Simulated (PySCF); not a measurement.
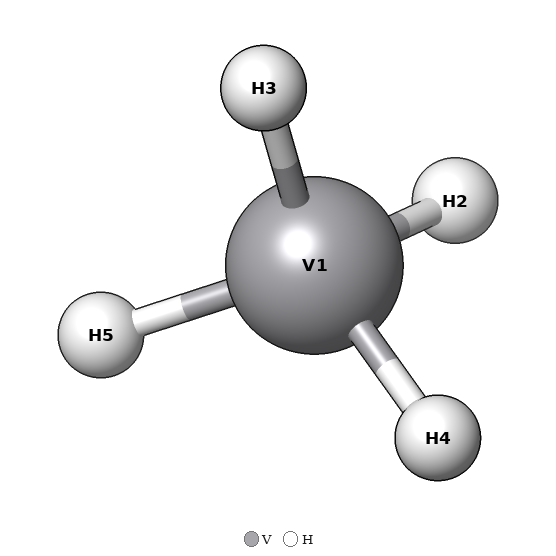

The species is neutral and a spin doublet. The computed structure is the end point of a PBE0-D3(BJ)/def2-SVP optimisation. No frequency run is at hand to confirm it as a minimum. Other spin states may lie lower. Properties computed with UKS BHandHLYP, def2-TZVP-core on V, pcH-1 on H, non-relativistic (PySCF 2.14.0).

Give the isotropic hyperfine couplings (Fermi-contact term alone) of V1, H2, H3, H4, H5.

```tsv
atom	isotope	a_iso (MHz)
V1	51V	−75.0
H2	1H	−188.1
H3	1H	−188.3
H4	1H	−188.2
H5	1H	−188.4
```

The run warned: <S^2> over 10 % above the exact value. The run may have ended in an electronic state that isn't the lowest.

Run time: the PySCF run behind this (5 atoms in its input) took 46 s on one thread (processor not recorded).
